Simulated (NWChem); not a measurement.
## Single-point calculation of C3H3F3

C3H3F3, computed with revPBE/2ZaPa-NR, RKS, dispersion D3(BJ) (NWChem 7.3.0).

The geometry comes from this level: PBE0-D4/def2-TZVP.

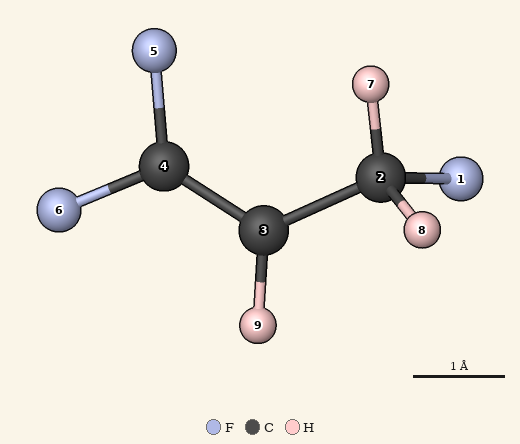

*The input geometry (ball-and-stick view, seen at a tilt; atoms are numbered from 1 in the order of the input).*

Input file
```
start c3h3f3
title "C3H3F3"
memory total 2200 mb

geometry units angstrom noautoz
 F    -0.358300   -2.020900   -0.611200
 C     0.505400   -0.954000   -0.400200
 C    -0.088900    0.010600    0.554900
 C    -0.480400    1.220700    0.203800
 F    -0.387500    1.733200   -1.000400
 F    -1.009200    2.099000    1.020000
 H     0.705000   -0.487800   -1.366900
 H     1.435700   -1.372200   -0.005400
 H    -0.233300   -0.274900    1.588400
end

basis spherical
 F library 2ZaPa-NR
 C library 2ZaPa-NR
 H library 2ZaPa-NR
end

dft
 xc revpbe cpbe96
 disp vdw 4
 grid fine
 convergence energy 1e-08
 mulliken
 print low
end

task dft
```

Launch command:
```bash
nwchem c3h3f3.nw > c3h3f3.out
```

Output
```
Northwest Computational Chemistry Package (NWChem) 7.3.0
             --------------------------------------------------------

           Job information
           ---------------

    nwchem branch   = 7.3.0
    use scalapack   = T
    input           = c3h3f3.nw
    prefix          = c3h3f3.
    data base       = ./c3h3f3.db
    status          = startup
    nproc           =        1

           Memory information
           ------------------

    heap     =     72089594 doubles =      550.0 Mbytes
    stack    =     72089599 doubles =      550.0 Mbytes
    global   =    144179200 doubles =     1100.0 Mbytes (distinct from heap & stack)
    total    =    288358393 doubles =     2200.0 Mbytes
    verify   = yes
    hardfail = no

           Directory information
           ---------------------

  0 permanent = .
  0 scratch   = .

                                NWChem Input Module
                                -------------------

                                      C3H3F3
                                      ------

 Scaling coordinates for geometry "geometry" by  1.889725989
 (inverse scale =  0.529177249)

 C1  symmetry detected

                             Geometry "geometry" -> ""
                             -------------------------

 Output coordinates in angstroms (scale by  1.889725989 to convert to a.u.)

  No.       Tag          Charge          X              Y              Z
 ---- ---------------- ---------- -------------- -------------- --------------
    1 F                    9.0000    -0.07454027    -2.35836324    -0.51395022
    2 C                    6.0000     0.14246975    -1.45530074     0.51859957
    3 C                    6.0000    -0.63029685    -0.21203706     0.28840653
    4 C                    6.0000    -0.06229753     0.94536536     0.00790361
    5 F                    9.0000     1.22876452     1.15814958    -0.08835623
    6 F                    9.0000    -0.71286531     2.06349724    -0.20129824
    7 H                    1.0000     1.21450359    -1.25580282     0.56993696
    8 H                    1.0000    -0.17486005    -1.94736980     1.44238862
    9 H                    1.0000    -1.71112618    -0.23454497     0.33065836

      Atomic Mass
      -----------

      F                 18.998400
      C                 12.000000
      H                  1.007825

 Effective nuclear repulsion energy (a.u.)     235.6571276717

            Nuclear Dipole moment (a.u.)
            ----------------------------
        X                 Y               Z
 ---------------- ---------------- ----------------
     0.0000000000     0.0000000000     0.0000000000

            XYZ format geometry
            -------------------
     9
 geometry
 F                    -0.07454027    -2.35836324    -0.51395022
 C                     0.14246975    -1.45530074     0.51859957
 C                    -0.63029685    -0.21203706     0.28840653
 C                    -0.06229753     0.94536536     0.00790361
 F                     1.22876452     1.15814958    -0.08835623
 F                    -0.71286531     2.06349724    -0.20129824
 H                     1.21450359    -1.25580282     0.56993696
 H                    -0.17486005    -1.94736980     1.44238862
 H                    -1.71112618    -0.23454497     0.33065836

 ==============================================================================
                                internuclear distances
 ------------------------------------------------------------------------------
       center one      |      center two      | atomic units |  angstroms
 ------------------------------------------------------------------------------
    2 C                |   1 F                |     2.62446  |     1.38880
    3 C                |   2 C                |     2.80028  |     1.48184
    4 C                |   3 C                |     2.49335  |     1.31943
    5 F                |   4 C                |     2.47935  |     1.31202
    6 F                |   4 C                |     2.47635  |     1.31043
    7 H                |   2 C                |     2.06291  |     1.09165
    8 H                |   2 C                |     2.06683  |     1.09372
    9 H                |   3 C                |     2.04447  |     1.08189
 ------------------------------------------------------------------------------
                         number of included internuclear distances:          8
 ==============================================================================

 ==============================================================================
                                 internuclear angles
 ------------------------------------------------------------------------------
        center 1       |       center 2       |       center 3       |  degrees
 ------------------------------------------------------------------------------
    1 F                |   2 C                |   3 C                |   110.40
    1 F                |   2 C                |   7 H                |   107.89
    1 F                |   2 C                |   8 H                |   106.86
    3 C                |   2 C                |   7 H                |   111.48
    3 C                |   2 C                |   8 H                |   110.94
    7 H                |   2 C                |   8 H                |   109.11
    2 C                |   3 C                |   4 C                |   122.99
    2 C                |   3 C                |   9 H                |   119.83
    4 C                |   3 C                |   9 H                |   117.17
    3 C                |   4 C                |   5 F                |   125.55
    3 C                |   4 C                |   6 F                |   124.66
    5 F                |   4 C                |   6 F                |   109.78
 ------------------------------------------------------------------------------
                            number of included internuclear angles:         12
 ==============================================================================

                      Basis "ao basis" -> "" (spherical)
                      -----
  [basis functions not shown]

 Summary of "ao basis" -> "" (spherical)
 ------------------------------------------------------------------------------
       Tag                 Description            Shells   Functions and Types
 ---------------- ------------------------------  ------  ---------------------
 F                          2ZaPa-NR                 8       18   4s3p1d
 C                          2ZaPa-NR                 8       18   4s3p1d
 H                          2ZaPa-NR                 4        6   3s1p

  pbe96 is a nonlocal functional; adding pw91lda local functional.

                                 NWChem DFT Module
                                 -----------------

                                      C3H3F3

  Caching 1-el integrals
   Time after variat. SCF:      1.1

     ---------------------------------------------
      Total Density - Mulliken Population Analysis
     ---------------------------------------------

    Atom       Charge   Shell Charges
 -----------   ------   -------------------------------------------------------
    1 F    9     9.34   2.00  1.94 -0.03 -0.02  5.50 -0.08  0.03  0.00
    2 C    6     6.06   2.00  1.53  0.19 -0.36  2.87  0.08 -0.34  0.10
    3 C    6     6.29   2.00  1.58 -0.19 -0.32  3.54 -0.04 -0.32  0.04
    4 C    6     5.19   2.00  1.36  0.13 -0.32  2.18  0.02 -0.36  0.17
    5 F    9     9.29   2.00  1.93 -0.00 -0.02  5.45 -0.06 -0.01  0.00
    6 F    9     9.27   2.00  1.92 -0.02 -0.02  5.45 -0.06 -0.01  0.00
    7 H    1     0.87   1.19  0.00 -0.34  0.02
    8 H    1     0.88   1.19  0.00 -0.34  0.02
    9 H    1     0.81   1.15 -0.03 -0.34  0.03
   Time prior to 1st pass:      1.1

           Memory utilization after 1st SCF pass:
           Heap Space remaining (MW):       36.91            36913146
          Stack Space remaining (MW):       72.09            72088692

   convergence    iter        energy       DeltaE   RMS-Dens  Diis-err    time
 ---------------- ----- ----------------- --------- --------- ---------  ------
 d= 0,ls=0.0,diis     1   -415.4434845500 -6.51D+02  3.29D-02  1.55D+00     4.5
 d= 0,ls=0.0,diis     2   -415.0804769330  3.63D-01  2.05D-02  5.52D+00     7.8
 d= 0,ls=0.0,diis     3   -415.6063508096 -5.26D-01  5.29D-03  8.82D-02    11.1
 d= 0,ls=0.0,diis     4   -415.6071892872 -8.38D-04  2.91D-03  7.92D-02    14.4
 d= 0,ls=0.0,diis     5   -415.6154938167 -8.30D-03  7.11D-04  5.84D-03    17.8
  Resetting Diis
 d= 0,ls=0.0,diis     6   -415.6159800929 -4.86D-04  2.38D-04  5.22D-04    21.2
 d= 0,ls=0.0,diis     7   -415.6160440951 -6.40D-05  1.35D-04  2.85D-05    24.6
 d= 0,ls=0.0,diis     8   -415.6160369615  7.13D-06  8.89D-05  9.63D-05    28.0
 d= 0,ls=0.0,diis     9   -415.6160468059 -9.84D-06  1.62D-05  2.61D-06    31.4
 d= 0,ls=0.0,diis    10   -415.6160471132 -3.07D-07  3.74D-06  1.18D-07    34.8
 d= 0,ls=0.0,diis    11   -415.6160471253 -1.21D-08  1.06D-06  6.88D-09    38.1
 d= 0,ls=0.0,diis    12   -415.6160471261 -8.41D-10  2.08D-07  3.75D-10    41.5

         Total DFT energy =     -415.616047126101
      One electron energy =    -1041.005414588916
           Coulomb energy =      438.404540210366
    Exchange-Corr. energy =      -48.658162917180
 Nuclear repulsion energy =      235.657127671701

    Dispersion correction =       -0.014137502073

 Numeric. integr. density =       48.000000008220

     Total iterative time =     40.4s

     ---------------------------------------------
      Total Density - Mulliken Population Analysis
     ---------------------------------------------

    Atom       Charge   Shell Charges
 -----------   ------   -------------------------------------------------------
    1 F    9     9.15   2.00  1.92  0.01  0.00  5.34 -0.02 -0.11  0.00
    2 C    6     6.34   2.00  1.50  0.28 -0.35  3.32  0.07 -0.60  0.11
    3 C    6     5.76   2.00  1.45 -0.36 -0.27  3.51 -0.07 -0.55  0.05
    4 C    6     6.02   2.00  1.43  0.24 -0.35  3.03  0.03 -0.56  0.21
    5 F    9     9.07   2.00  1.92  0.02 -0.00  5.35 -0.04 -0.17  0.01
    6 F    9     9.05   2.00  1.92  0.00 -0.00  5.35 -0.05 -0.17  0.01
    7 H    1     0.88   1.29  0.00 -0.43  0.02
    8 H    1     0.89   1.29  0.01 -0.43  0.02
    9 H    1     0.85   1.29 -0.04 -0.42  0.03

     -------------------------------------------
      Total Density - Lowdin Population Analysis
     -------------------------------------------

    Atom       Charge   Shell Charges
 -----------   ------   -------------------------------------------------------
    1 F    9     9.27   2.00  1.13  0.10  0.56  4.11  0.20  1.17  0.01
    2 C    6     6.07   1.99  0.55  0.05  0.23  2.27  0.08  0.64  0.27
    3 C    6     6.22   1.99  0.54  0.04  0.23  2.45  0.09  0.71  0.17
    4 C    6     5.71   1.99  0.50  0.05  0.18  1.97  0.09  0.50  0.43
    5 F    9     9.13   2.00  1.10  0.09  0.54  4.09  0.17  1.13  0.01
    6 F    9     9.12   2.00  1.10  0.09  0.54  4.09  0.16  1.13  0.01
    7 H    1     0.83   0.60  0.02  0.14  0.07
    8 H    1     0.83   0.60  0.02  0.14  0.07
    9 H    1     0.82   0.58  0.02  0.14  0.07

 Task  times  cpu:       41.5s     wall:       41.5s
 Total times  cpu:       41.5s     wall:       41.5s
```

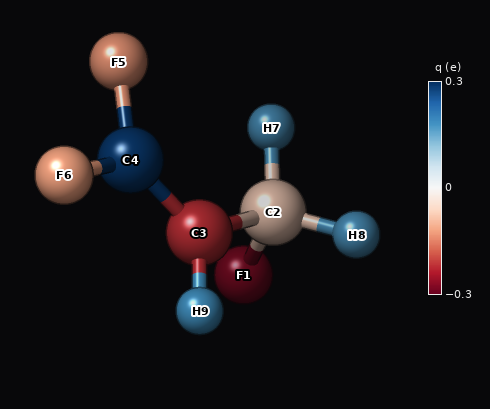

*Löwdin charges, as the colour of each atom (ball-and-stick view, seen at a tilt; atoms are numbered from 1 in the order of the input).*

By element: F −0.27 to −0.12, C −0.22 to +0.29 and H +0.17 to +0.18 e.

Key numbers

| quantity | value |
| --- | --- |
| outcome | converged |
| total energy | −415.616047 hartree |
| dispersion energy | −0.014138 hartree |
| hardware | 1 thread of AMD EPYC (Zen 5), 24 GiB of memory available, shared host |
| wall time | 42 s |
| peak memory | 0.12 GiB |
